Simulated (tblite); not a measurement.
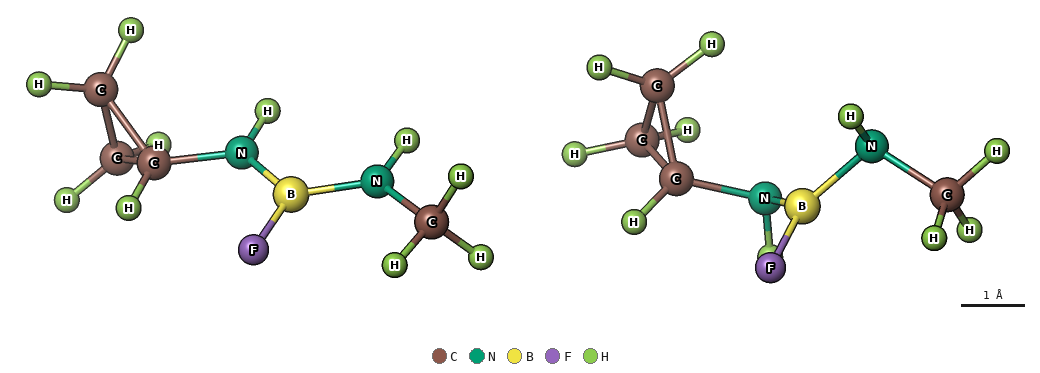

Two geometries of C4H10BFN2, drawn at one scale. One is the start of a relaxation, the other its converged end. The picture is a ball-and-stick view, seen at a tilt.

All numbers below come from tblite 0.8.0, GFN2-xTB geometry optimisation, gas phase. 

Question: Which one is relaxed?

Answer: The left one is the relaxed one. The largest move after the best rigid fit is that of an H atom, 2.37 Å. By element the largest moves are H 2.37 Å, N 0.86 Å, C 0.62 Å, F 0.30 Å, B 0.23 Å. Near-neighbour distances that change, for instance: B–N 1.528 → 1.403 Å, B–F 1.431 → 1.349 Å, H–N 1.050 → 1.007 Å, C–H 1.118 → 1.079 Å. Among the angles between lasting bonds that change: C–N–B 109.3° → 126.1°, B–N–C 109.6° → 126.0°, B–N–H 106.5° → 120.4°. The energy falls by 50.3 kcal/mol in 169 geometry steps.

The GFN2-xTB geometry optimisation behind this (18 atoms in its input) took 1.6 s (wall time) on one thread of Arm Neoverse N1, with a peak memory of 0.18 GiB. The host was shared with other jobs, which can slow a run.
